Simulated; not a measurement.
# Al(100) + 1 ML O (top) / vacuum / Al(100): current against voltage, part 2 of 2

Aim: the current through Al(100) + 1 ML O (top) / vacuum / Al(100) against voltage, with the density solved under bias.

unnamed code; plane-wave DFT, PBE, PAW files; relaxation of a short slab with its outermost layers held (the session's first sound run).

So far. Step 2 (Relaxing the junction's middle): The largest force component on a free atom ends at 0.0019 eV/Å, under the tolerance of 0.03, after 9 steps.

**3. Current against voltage**

This step: plane-wave DFT, PBE, PAW files; density and current solved under bias between two reservoirs (Landauer), middle relaxed in a short slab, bulk layers laid on.

System of this step: Al(100) + 1 ML O (top) / vacuum / Al(100). The cell holds 26 atoms: 25 Al and 1 O. Its edges and angles: a = 2.862 Å, b = 2.862 Å, c = 67.502 Å, α = 90.0°, β = 90.0°, γ = 90.0°. It derives from Al. Regions: left lead, 14 atoms (13 Al and 1 O); right lead, 12 atoms (12 Al). Vacuum lies along c.

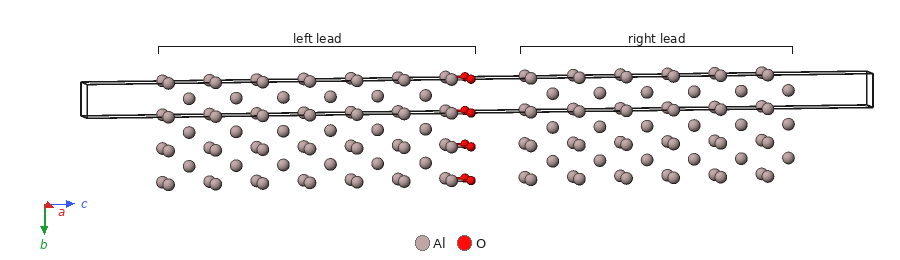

The cell of this step (aluminium light grey, oxygen red). 1×3×1 cells are drawn. Some periodic images of atoms are drawn too.

File input.yaml:

```yaml
crystal:
  lattice:
    - [2.862347037, 0.0, 0.0]
    - [0.0, 2.862347037, 0.0]
    - [0.0, 0.0, 67.5019853202]
  atoms:
    - { symbol: Al, position: [0.0, 0.0, 0.1037006536] }
    - { symbol: Al, position: [0.5, 0.5, 0.1336847347] }
    - { symbol: Al, position: [0.0, 0.0, 0.1636688158] }
    - { symbol: Al, position: [0.5, 0.5, 0.1936528968] }
    - { symbol: Al, position: [0.0, 0.0, 0.2236369779] }
    - { symbol: Al, position: [0.5, 0.5, 0.253621059] }
    - { symbol: Al, position: [0.0, 0.0, 0.28360514] }
    - { symbol: Al, position: [0.5, 0.5, 0.3135892211] }
    - { symbol: Al, position: [0.0, 0.0, 0.3435733022] }
    - { symbol: Al, position: [0.5, 0.5, 0.3735573832] }
    - { symbol: Al, position: [0.0, 0.0, 0.4035414643] }
    - { symbol: Al, position: [0.5, 0.5, 0.4346347527] }
    - { symbol: Al, position: [0.0, 0.0, 0.4638257123] }
    - { symbol: O, position: [0.0, 0.0, 0.4886262764] }
    - { symbol: Al, position: [0.0, 0.0, 0.5648185703] }
    - { symbol: Al, position: [0.5, 0.5, 0.5964585357] }
    - { symbol: Al, position: [0.0, 0.0, 0.6264426168] }
    - { symbol: Al, position: [0.5, 0.5, 0.6564266978] }
    - { symbol: Al, position: [0.0, 0.0, 0.6864107789] }
    - { symbol: Al, position: [0.5, 0.5, 0.71639486] }
    - { symbol: Al, position: [0.0, 0.0, 0.746378941] }
    - { symbol: Al, position: [0.5, 0.5, 0.7763630221] }
    - { symbol: Al, position: [0.0, 0.0, 0.8063471032] }
    - { symbol: Al, position: [0.5, 0.5, 0.8363311842] }
    - { symbol: Al, position: [0.0, 0.0, 0.8663152653] }
    - { symbol: Al, position: [0.5, 0.5, 0.8962993464] }
kpoints:
  mp_grid: { grid: [7, 7, 1] }
hamiltonian:
  xc: pbe
scf:
  occupations: { method: fermi_dirac, width: 0.1 }
  max_iter: 80
output:
  current_voltage:
    leads: [[4, 6], [20, 22]]
    bias: [0.5, -0.5, 1.0, -1.0]
    kmesh: [14, 14]
    de: 0.036
    electrode_ends: [13, 14]
  write_potential: true
  write_density: true
  volumetric_format: npy
  elf: true
```

On the command line:

```bash
> dft run input.yaml --threads 8 --pin off --max-ram 14336MiB --backend cpu --events-out ev --progress --plain --runs-dir out
```

Numbers of over 12 decimals in the logs are rounded to 6 here.

Log:

```text
[...]
Crystal: 26 atoms, lattice volume = 553.046 Å³
Basis set: ecut = 420 eV, 10829 PW (Γ)
Bands: 67, of which v1, the nominal top of the filled ones, is band 41 counted from 1 (40 counted from 0)
Symmetry: 8 space group operations
[...]
k-points: 10 of 49
[...]
SCF iter   1: F=—  HF=-14016.997643 eV  |F-HF|=—  |Δ(HF+E_count)|=         —  Δρ=4.27e-2  dr2=5.76e3  ethr=1.77e-3  ⟨swp⟩=12.5  Hψ=4627  notcnv=0  defer=13
[...]
SCF iter  13: F=-14001.759239 eV  HF=-14001.759239 eV  |F-HF|=3.71e-9  |Δ(HF+E_count)|=   2.82e-9  Δρ=3.64e-7  dr2=4.02e-9  ethr=1.23e-10  ⟨swp⟩=15.7  Hψ=1707  notcnv=0
the search or the solves at the SCF's close seem to have found levels that the self-consistency loop had missed (the run counts 1). By its estimate they hold 4.74e-9 electrons. The energies and the density leave them out; if the run goes on with those levels, later outputs use occupations computed again with them
SCF 1 converged in 13 iterations: F = -14001.759239 eV  dr2 = 4.02e-9
[...]
bias +0 V, iteration  1: dr2 1.40e-1 eV, mean Fermi level 4.8487 eV
bias +0 V, iteration  2: dr2 7.60e-4 eV, mean Fermi level 4.8430 eV
bias +0 V, iteration  3: dr2 1.34e-4 eV, mean Fermi level 4.8426 eV
bias +0 V, iteration  4: dr2 2.56e-5 eV, mean Fermi level 4.8423 eV
bias +0 V, iteration  5: dr2 1.95e-6 eV, mean Fermi level 4.8421 eV
bias +0 V, iteration  6: dr2 6.61e-8 eV, mean Fermi level 4.8421 eV
bias +0.5 V, iteration  1: dr2 1.05e2 eV, mean Fermi level 4.7868 eV
bias +0.5 V, iteration  2: dr2 8.43e0 eV, mean Fermi level 4.8190 eV
bias +0.5 V, iteration  3: dr2 6.54e-3 eV, mean Fermi level 4.8326 eV
bias +0.5 V, iteration  4: dr2 8.72e-4 eV, mean Fermi level 4.8324 eV
bias +0.5 V, iteration  5: dr2 2.13e-4 eV, mean Fermi level 4.8322 eV
bias +0.5 V, iteration  6: dr2 1.47e-5 eV, mean Fermi level 4.8320 eV
bias +0.5 V, iteration  7: dr2 6.10e-6 eV, mean Fermi level 4.8321 eV
bias +0.5 V, iteration  8: dr2 4.08e-7 eV, mean Fermi level 4.8321 eV
bias +0.5 V, iteration  9: dr2 3.48e-8 eV, mean Fermi level 4.8321 eV
bias -0.5 V, iteration  1: dr2 1.35e-3 eV, mean Fermi level 4.8512 eV
bias -0.5 V, iteration  2: dr2 2.25e-5 eV, mean Fermi level 4.8522 eV
bias -0.5 V, iteration  3: dr2 1.79e-6 eV, mean Fermi level 4.8523 eV
bias -0.5 V, iteration  4: dr2 5.94e-7 eV, mean Fermi level 4.8524 eV
bias -0.5 V, iteration  5: dr2 1.87e-8 eV, mean Fermi level 4.8524 eV
bias +1 V, iteration  1: dr2 6.37e-3 eV, mean Fermi level 4.8198 eV
bias +1 V, iteration  2: dr2 6.61e-4 eV, mean Fermi level 4.8229 eV
bias +1 V, iteration  3: dr2 6.31e-5 eV, mean Fermi level 4.8232 eV
bias +1 V, iteration  4: dr2 2.17e-6 eV, mean Fermi level 4.8236 eV
bias +1 V, iteration  5: dr2 3.48e-7 eV, mean Fermi level 4.8236 eV
bias +1 V, iteration  6: dr2 9.75e-8 eV, mean Fermi level 4.8236 eV
bias -1 V, iteration  1: dr2 6.42e-3 eV, mean Fermi level 4.8589 eV
bias -1 V, iteration  2: dr2 2.03e-3 eV, mean Fermi level 4.8626 eV
bias -1 V, iteration  3: dr2 1.47e-3 eV, mean Fermi level 4.8640 eV
bias -1 V, iteration  4: dr2 1.25e-5 eV, mean Fermi level 4.8641 eV
bias -1 V, iteration  5: dr2 1.27e-6 eV, mean Fermi level 4.8644 eV
bias -1 V, iteration  6: dr2 1.86e-7 eV, mean Fermi level 4.8644 eV
bias -1 V, iteration  7: dr2 2.18e-8 eV, mean Fermi level 4.8644 eV
transmission: 137 of 1332 steps passed
transmission: 269 of 1332 steps passed
[...]
transmission: 1332 of 1332 steps passed
[...]
SCF converged after 13 iterations
Free energy (F): -14001.759239 eV
[...]
Internal energy: -14001.410172 eV  (E = F + TS)
E sigma→0 (E₀):  -14001.584706 eV
Entropy (-TS):   -0.349068 eV (-13.426 meV/atom)
Fermi energy:    4.853425 eV
[...]
--- Band table (eV; the first three rows and the last of 10) ---
  k-point 0: bands = [... 37 lower, 8.1105, 8.4686, 8.9668, 9.3017, 9.8826, 10.1007, 10.1345, 10.2866, ... 22 higher]
  k-point 1: bands = [... 37 lower, 6.6563, 6.6915, 6.8324, 6.9174, 7.2008, 7.2901, 7.3221, 7.6253, ... 22 higher]
  k-point 2: bands = [... 37 lower, 3.9934, 4.1084, 4.4876, 4.6914, 4.9908, 5.0826, 5.2460, 5.3656, ... 22 higher]
  k-point 9: bands = [... 37 lower, 4.0613, 4.1822, 4.3141, 4.3658, 4.4785, 4.6987, 4.7317, 4.7874, ... 22 higher]
--- Current–voltage curve ---
  leads      : [4, 6] from 7.00 to 27.24 and [20, 22] from 40.26 to 60.50 Å, reservoirs outside 19.88 and 47.62
  electrodes : end at 32.98 and 38.13 Å
  density    : 116 bands, filled at a thermal energy of 1.000e-1 eV; current at 300 K
  bias (V)   current (A)   every other point   every other energy   edges, levels   drop (V)   electrons moved   misfit (meV)   iterations
        +0      0.0000e0            0.0000e0             0.0000e0        0.0000e0     +0.000            0.00e0           22.4   6
      +0.5     2.7673e-8           2.2505e-8            2.7933e-8      3.7408e-10     +0.495           6.80e-3           23.9   9
      -0.5    -2.4498e-8          -1.2301e-8           -2.4497e-8      6.5823e-13     -0.495          -6.83e-3           22.5   5
        +1     1.0294e-7           1.1395e-7            1.0293e-7      5.7582e-11     +0.990           1.36e-2           25.5   6
        -1    -2.4867e-8          -2.2581e-8           -2.4866e-8      2.5861e-11     -0.991          -1.37e-2           22.6   7
  At 0 V the conductance is 2.2554e-8 S, 2.7529e11 S/m².
```

The job ended after 4.2 min (8 threads of Arm Neoverse V1, shared host; peak memory 2.7 GiB).

Reading the cycles: dr2 is the Hartree energy of the density residual (eV), the measure of convergence; HF is the Harris–Foulkes estimate of the energy, which meets the free energy F at convergence.

This run has no spin polarisation although its electron count is odd.

This step gave:

- free energy: -14001.7592 eV
- energy at zero smearing: -14001.5847 eV
- Fermi energy: 4.853 eV
- conductance at 0 V: 2.75e11 S/m²
- conductance at 0 V per cell: 2.91e-4 G₀
- current at 0.5 V: 2.77e-8 A
- voltage drop at 0.5 V: 0.4950 V
- current at -0.5 V: -2.45e-8 A
- voltage drop at -0.5 V: -0.4954 V
- current at 1 V: 1.03e-7 A
- voltage drop at 1 V: 0.9902 V
- current at -1 V: -2.49e-8 A
- voltage drop at -1 V: -0.9912 V
- cell area: 8.193 Å²
- I/V at the lowest positive bias, per cell: 7.14e-4 G₀

Cell area 8.193 Å². The current through one cell, I by bias:

| bias (V) | current through one cell, I (nA) |
| --- | --- |
| -1.000 | -24.9 |
| -0.500 | -24.5 |
| 0.000 | 0 |
| 0.500 | 27.7 |
| 1.000 | 103 |

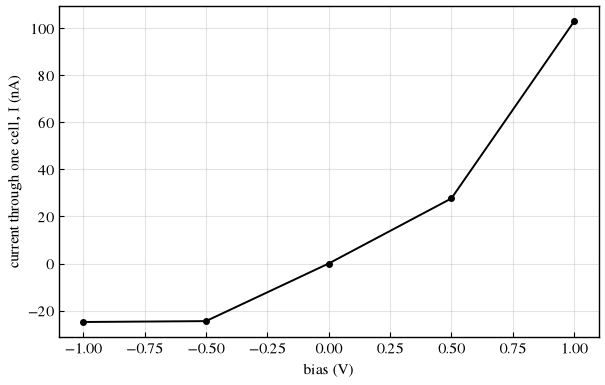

Current through one cell, I against bias.

Curves for up to five of the biases; the window between the two Fermi levels is ±V/2. The transmission per spin, zone mean by energy, zero at the mean Fermi level; read off at these points:

| energy (eV) | 0 V | 0.5 V | -0.5 V | 1 V | -1 V |
| --- | --- | --- | --- | --- | --- |
| -0.792 | - | - | - | 7.6e-4 | 4.6e-4 |
| -0.648 | - | - | - | 0.00298 | 1.3e-4 |
| -0.504 | - | 0.00134 | 4.4e-4 | 0.00141 | 1.4e-4 |
| -0.360 | - | 7.4e-4 | 3.6e-4 | 0.00195 | 1.6e-4 |
| -0.216 | 5.2e-4 | 5.6e-4 | 0.00138 | 0.00169 | 2.2e-4 |
| -0.144 | 5.1e-4 | 5.7e-4 | 3.1e-4 | 9.7e-4 | 2.4e-4 |
| -0.072 | 2.7e-4 | 6.6e-4 | 2.9e-4 | 0.00108 | 2.9e-4 |
| 0.000 | 2.7e-4 | 0.00100 | 3.1e-4 | 0.00143 | 3.6e-4 |
| 0.072 | 3.7e-4 | 5.5e-4 | 5.8e-4 | 0.00106 | 4.5e-4 |
| 0.216 | 4.6e-4 | 0.00156 | 3.7e-4 | 0.00117 | 3.2e-4 |
| 0.252 | 6.1e-4 | 0.00103 | 3.8e-4 | 0.00170 | 3.3e-4 |
| 0.360 | - | 4.6e-4 | 4.2e-4 | 0.00102 | 3.6e-4 |
| 0.504 | - | 7.3e-4 | 5.5e-4 | 4.4e-4 | 3.8e-4 |
| 0.648 | - | - | - | 6.2e-4 | 4.3e-4 |
| 0.792 | - | - | - | 7.2e-4 | 4.6e-4 |

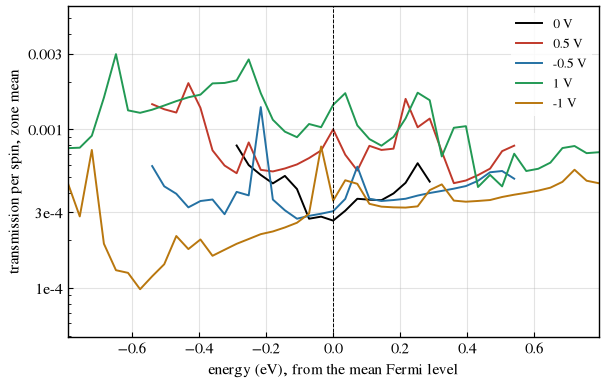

Transmission per spin, zone mean, plotted against energy.

The open channels of the leads at 0 V, zone mean by energy, zero at the Fermi level:

```
energy (eV)  channels left  channels right
     -0.288           1.62            1.62
     -0.252           1.62            1.54
     -0.216           1.56            1.56
     -0.180           1.56            1.60
     -0.144           1.60            1.60
     -0.108           1.60            1.62
     -0.072           1.66            1.66
     -0.036           1.66            1.66
      0.000           1.70            1.62
      0.036           1.62            1.62
      0.072           1.62            1.62
      0.108           1.62            1.70
      0.144           1.70            1.68
      0.180           1.68            1.67
      0.216           1.67            1.67
      0.252           1.63            1.63
      0.288           1.63            1.63
```

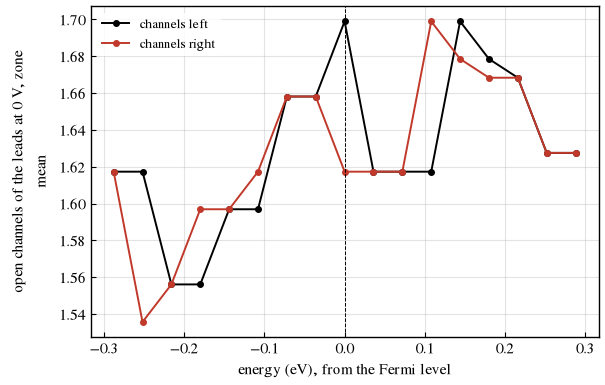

Open channels of the leads at 0 V, zone mean against energy.

The Hartree potential energy less that at 0 V, planar mean by z:

| z (Å) | 0.5 V (eV) | -0.5 V (eV) | 1 V (eV) | -1 V (eV) |
| --- | --- | --- | --- | --- |
| 0 | -0.0139 | 0.00496 | -0.0376 | -8.4e-4 |
| 10 | 0.240 | -0.237 | 0.481 | -0.472 |
| 20 | 0.240 | -0.235 | 0.481 | -0.469 |
| 30 | 0.240 | -0.240 | 0.481 | -0.477 |
| 40 | -0.259 | 0.260 | -0.517 | 0.522 |
| 50 | -0.252 | 0.260 | -0.503 | 0.521 |
| 60 | -0.257 | 0.260 | -0.511 | 0.522 |

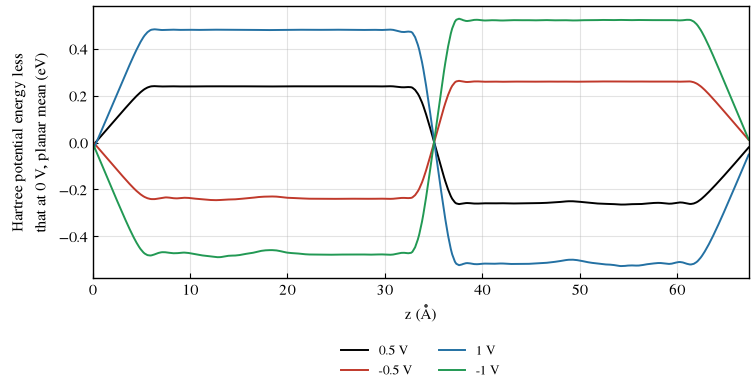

Hartree potential energy less that at 0 V, planar mean, plotted against z.

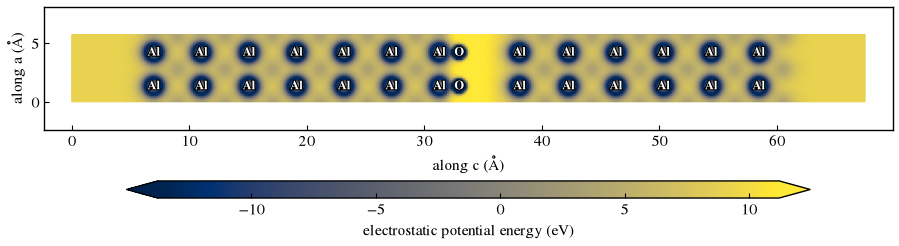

Electrostatic potential energy in the ca plane at fractional y = 0.000, with atoms of Al and O within 0.2 Å of it. With pseudopotentials it is smooth inside the atoms' cores, unlike the true potential. The map starts off the cell's origin, so that atoms lie inside it.

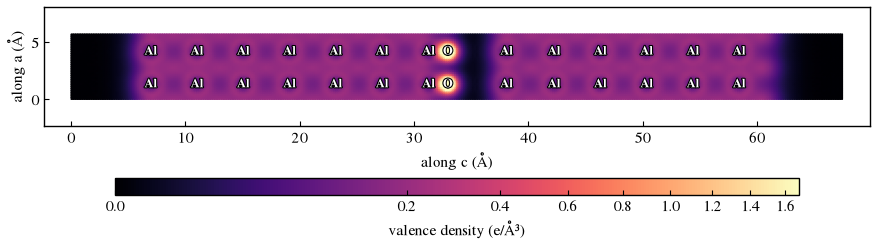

Valence density in the ca plane at fractional y = 0.000, with atoms of Al and O within 0.2 Å of it. It is the smooth field of the valence electrons, not physical close to the nuclei. The map starts off the cell's origin, so that atoms lie inside it. The colour scale is stretched toward low values.

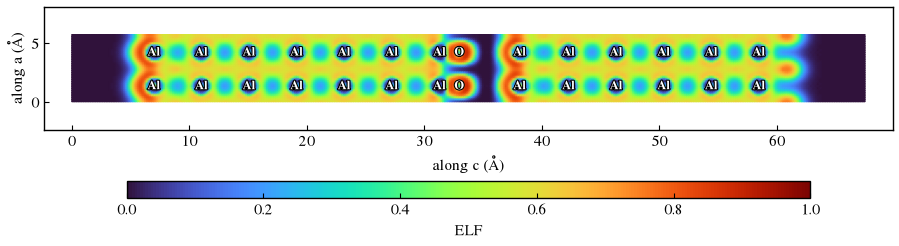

ELF in the ca plane at fractional y = 0.000, with atoms of Al and O within 0.2 Å of it. It is the smooth field of the valence electrons, not physical close to the nuclei. The map starts off the cell's origin, so that atoms lie inside it.

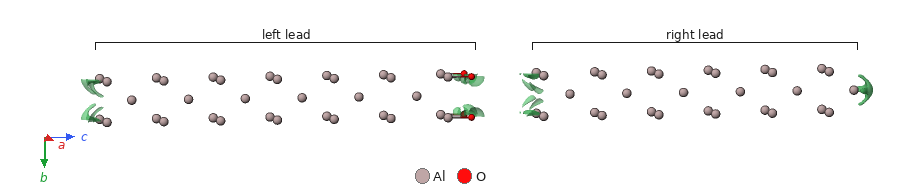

Surface of ELF = 0.8.

The biased cycles converged, and the potential of a lead differs from one period to the next by at most 26 meV, within some hundredths of an eV as wanted.

By hand: at 1 V the transmission averages 0.00130 per spin between −V/2 and V/2, so I ≈ G0 T V = 7.748×10⁻⁵ S × 0.00130 × 1 V = 1.0e-7 A, against 1.0e-7 A from the program's sum.

**4. Slope of the curve**

This step: plane-wave DFT, PBE, PAW files; density and current solved under bias between two reservoirs (Landauer), differences of the sweep.

dI/dV by differences against bias:

```
bias (V)  dI/dV by differences (G0 a cell)
  -0.750                            9.5e-6
  -0.250                            6.3e-4
   0.250                            7.1e-4
   0.750                           0.00194
```

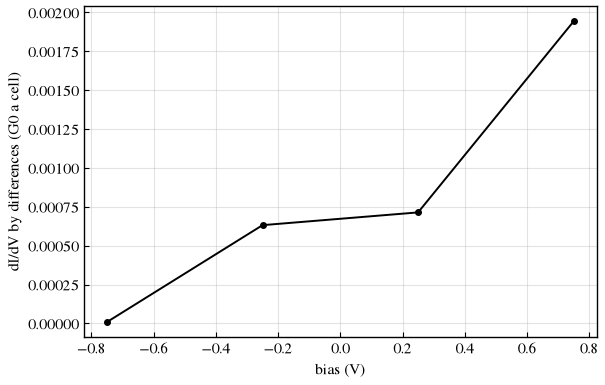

dI/dV by differences against bias.

Rectification, by row:

```csv
|V| (V),I(+V) / |I(-V)|
0.5,1.13
1,4.14
```

**5. Outcome**

* conductance at 0 V: 2.8e11 S/m²
* current density at -1 V: -3.04e11 A/m²
* current density at -0.5 V: -2.99e11 A/m²
* current density at 0.5 V: 3.38e11 A/m²
* current density at 1 V: 1.26e12 A/m²
* voltage drop at 1 V: 0.990 V

In words: The junction passes 1.3e12 A/m² at 1 V and has a conductance of 2.8e11 S/m² at 0 V. With 2.9e-4 G0 per surface cell the junction is in the tunnelling regime. 99.0 % of the bias falls between the cuts in the two leads at 1 V, the rest at the reservoirs. From 0.5 to 1 V in size, I/V changes by a factor of 1.9 on the positive branch (superlinear) and 0.51 on the negative one (sublinear). The conductance at 0 V is 0.41 times I/V at 0.5 V: the 0 V transmission averaged over ±0.25 eV is 3.8e-4; the step from there to 7.1e-4 is the change of the transmission under bias. On every other k-point the current differs by up to 50 % (at -0.5 V), so the mesh isn't converged. After relaxation the O layer stands 1.7 Å over the lower face and 5.1 Å under the upper one. A full monolayer in a 1×1 cell is an idealisation; many of these adsorbates order at lower coverage.

[Logs are printed without paths, hosts, clocks, repeated set-up lines and the standing remarks that a program may print on its own settings, such as how far it seeks lower states.]

[Hosts, paths, dates, database ids (printed as entryN), source tags and the programs' standing remarks are cut or masked in the printed files.]
